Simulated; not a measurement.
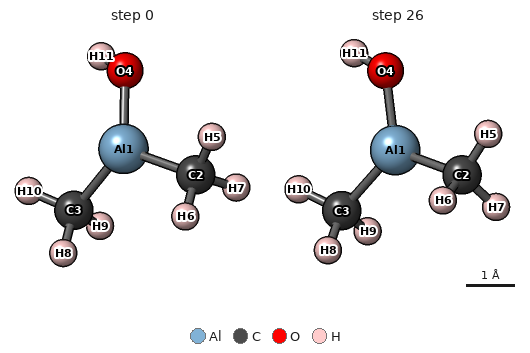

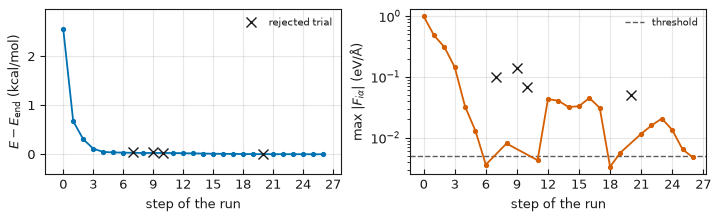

First and last geometry of a relaxation of C₂H₇AlO, with the history of the run. A ball-and-stick model, seen from a free direction.



All numbers below come from RKS PBE0-D4/def2-TZVP. Settings: force threshold 0.005 eV/Å; at most 200 steps.

Q: Did the run converge, and what did it change?

A: It converged. The largest move after the best rigid fit is that of H7, 0.44 Å. Largest moves by element: H 0.44 Å, Al 0.21 Å, O 0.15 Å, C 0.10 Å. Some distances before and after: Al1–O4 1.726 → 1.705 Å, Al1–C2 1.960 → 1.945 Å. Among other motions, groups turn about Al1–C2 by about 30°. After 22 accepted moves (26 points after the start) the energy has fallen by 2.56 kcal/mol. Largest force component: 1 eV/Å at the start, 0.0047 eV/Å at the end. The line search rejected the trial steps at points 7, 9, 10, 20 of the run, counted from 0. The forces were under the threshold at step 6 (counted from 0), but the run went on from there.

```tsv
step	E − E(0), kcal/mol	largest force component, eV/Å	note
0	0.00	0.9964	
1	-1.89	0.4825	
2	-2.25	0.3109	
3	-2.45	0.1448	
4	-2.51	0.0325	
5	-2.52	0.0130	
6	-2.53	0.0036	
7	-2.52	0.1011	rejected
8	-2.53	0.0080	
9	-2.51	0.1431	rejected
10	-2.53	0.0687	rejected
11	-2.53	0.0043	
12	-2.54	0.0432	
13	-2.54	0.0407	
14	-2.55	0.0320	
15	-2.55	0.0330	
16	-2.55	0.0451	
17	-2.55	0.0311	
18	-2.56	0.0033	
19	-2.56	0.0057	
20	-2.55	0.0499	rejected
21	-2.56	0.0116	
22	-2.56	0.0159	
23	-2.56	0.0207	
24	-2.56	0.0135	
25	-2.56	0.0065	
26	-2.56	0.0047
```

Time and hardware: the PBE0-D4/def2-TZVP relaxation behind this (11 atoms in its input) took 26 s of wall time on 8 threads of Arm Neoverse V2. Command: `dft run in.yaml --threads 8 --pin off --events-out ev --progress --plain --max-ram 19148MiB`. The host was shared, and the program was a development build.
